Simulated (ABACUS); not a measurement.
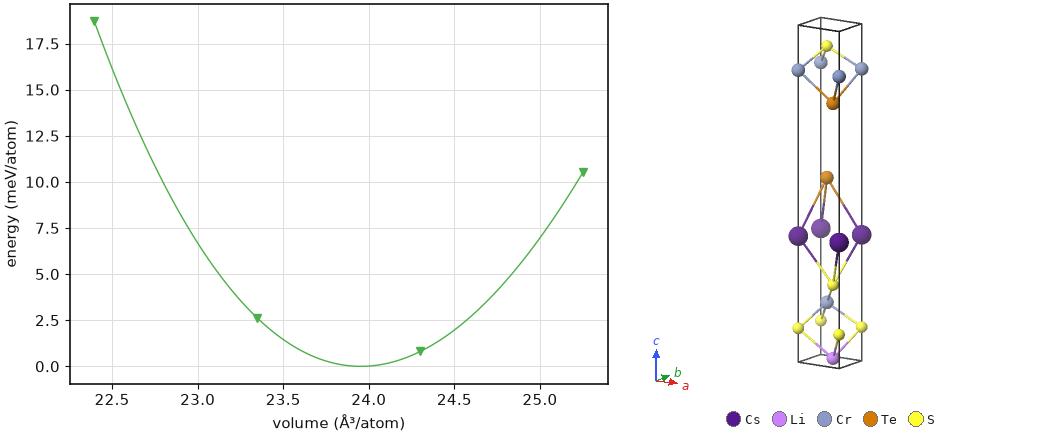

The picture above shows the energy against volume for CsLiCr₂Te₂S₃, space group P3m1 (No. 156) (cell built by us, not taken from a database). The conventional cell is drawn beside the plot.

The given structure:
```
Cs Li Cr Te S
1.0
     3.60358    0.00000    0.00000
    -1.80179    3.12079    0.00000
     0.00000    0.00000   19.06651
Cs Li Cr Te S
1 1 2 2 3
Direct
  0.00000 0.00000 0.37399
  0.66667 0.33333 0.01607
  0.00000 0.00000 0.86637
  0.33333 0.66667 0.16833
  0.33333 0.66667 0.53891
  0.66667 0.33333 0.77276
  0.00000 0.00000 0.10030
  0.33333 0.66667 0.92920
  0.66667 0.33333 0.23408
```

Computed with ABACUS 3.10.1: DFT in plane waves or numerical atomic orbitals with pseudopotentials, collinear spins; energies at scaled volumes of the given cell, shape and fractions fixed, counted from the fit's minimum, third-order Birch-Murnaghan fit. Level: PBE, collinear spin.

```json
{"setting": "k mesh", "value": "6×6×1"}
{"setting": "occupations", "value": "Fermi–Dirac"}
{"setting": "smearing width", "value": "0.05 eV"}
{"setting": "potentials", "value": "SPMS ONCV 1.0 PBE"}
{"setting": "wave cutoff", "value": "1293 eV"}
{"setting": "density cutoff", "value": "5170 eV"}
{"setting": "program settings", "value": "basis pw"}
```

From this curve and the settings, what does the calculation give for the pressure at the same points?

The pressure falls from 4.09 GPa at volume 22.40 Å³/atom to −2.49 GPa at 25.25 Å³/atom, and changes sign near 23.97 Å³/atom.

| volume (Å³/atom) | pressure (GPa) |
| --- | --- |
| 22.40 | 4.09 |
| 23.35 | 1.42 |
| 24.30 | −0.74 |
| 25.25 | −2.49 |

Keep in mind: shape and atomic fractions are frozen while scaling, which makes layered, chain and framework solids too stiff.

Run times: 4 of the runs behind this (PBE equation of state; inputs of 9 atoms) needed 3.2 to 3.6 min of wall time each, on 4 MPI ranks of Intel Xeon 6975P-C (Granite Rapids). The hosts were shared with other jobs, which can slow a run.
